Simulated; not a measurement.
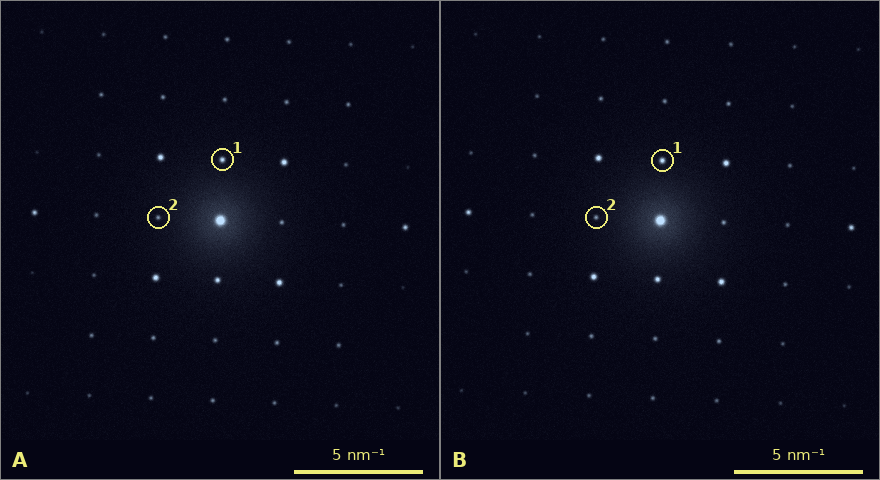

Kinematic electron diffraction patterns (300 kV, B = 0.5 Å², same scale) along [110] of the run's own cell, for the start and the end of one relaxation of Zr2B2O7 with DFT, PAW plane waves, r2scan. k mesh 4×4×4. The start is a generated model structure, and the relaxation ends in the nearest stationary point of its symmetry, not necessarily the ground state. Spot 1 is 0 0 -1 and spot 2 is -1 1 0 in both.

Start structure:

```
CELL_PARAMETERS angstrom
3.04763 3.98259 0.00000
3.04763 -3.98259 0.00000
0.97001 0.00000 -4.27989
ATOMIC_POSITIONS crystal
O 0.39340 0.07820 0.78630
O 0.92180 0.60660 0.21370
O 0.60660 0.92180 0.21370
O 0.07820 0.39340 0.78630
O 0.00000 0.00000 0.50000
O 0.39340 0.39340 0.27920
O 0.60660 0.60660 0.72080
Zr 0.30944 0.69056 0.00000
Zr 0.69056 0.30944 0.00000
B 0.22379 0.22379 0.59156
B 0.77621 0.77621 0.40844
```

Which pattern belongs to the start structure, and which to the relaxed one?

B is the start: its cell gives d(1) = 4.280 Å, d(2) = 3.983 Å and an angle of 90.0°. A is the relaxed structure, with d(1) = 4.223 Å (-1.3 %), d(2) = 4.114 Å (+3.3 %) and 90.0°.

What did the relaxation do to the structure and the energy?

The volume changed by +7.1 % to 10.12 Å³ an atom; with the mean shift removed, the atoms moved by up to 0.14 Å relative to the cell; the space group stayed C2/m (No. 12); the free energy fell by 220 meV an atom. Relaxed cell: a = 5.214 Å, b = 5.214 Å, c = 4.319 Å, α = 82.61°, β = 82.61°, γ = 104.20°.

The run behind this (11 atoms in its input) took 99 s of wall time on 2 threads of Arm Neoverse V1. The command was `dft run input.yaml --threads 2 --pin off --max-ram 3584MiB --backend cpu --events-out ev --progress --plain --runs-dir out`. The host was shared, and the program was a development build.
